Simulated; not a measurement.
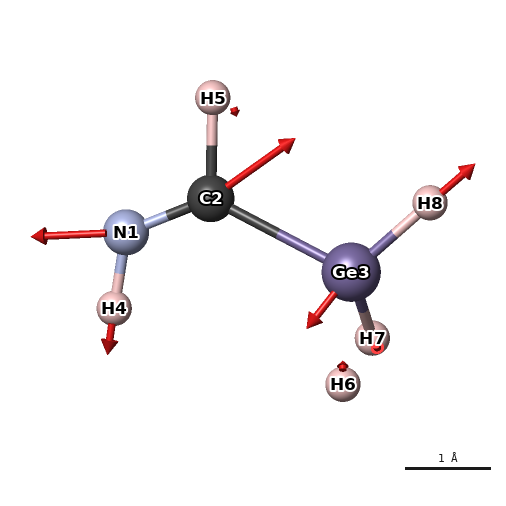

Arrows show the forces on the atoms, 0.07 Å of arrow for 1 eV/Å; forces under a tenth of the largest aren't drawn. Level of theory: PBE-D4/def2-TZVPP.

Question: On which atom is the force largest, and how large is it?

Answer: On C2: 14.86 eV/Å.

Question: Which bond do the forces act along most?

Answer: N1–C2, now 1.123 Å: the forces push its atoms apart, so a first step downhill lengthens it.

List the force components in the frame of the picture (x right, y up, z towards the viewer), in eV/Å.

```csv
atom,Fx,Fy,Fz
N1,−12.86,−0.60,−3.44
C2,11.62,8.27,4.19
Ge3,−4.86,−6.17,1.17
H4,−0.77,−5.38,−0.72
H5,0.51,−1.59,−0.03
H6,−0.01,1.64,−0.82
H7,0.60,−1.15,−2.17
H8,5.76,4.97,1.81
```

Time and hardware: the PBE-D4/def2-TZVPP run behind this (8 atoms in its input) took 1.4 s of wall time on 4 threads (processor not recorded). The program was a development build.
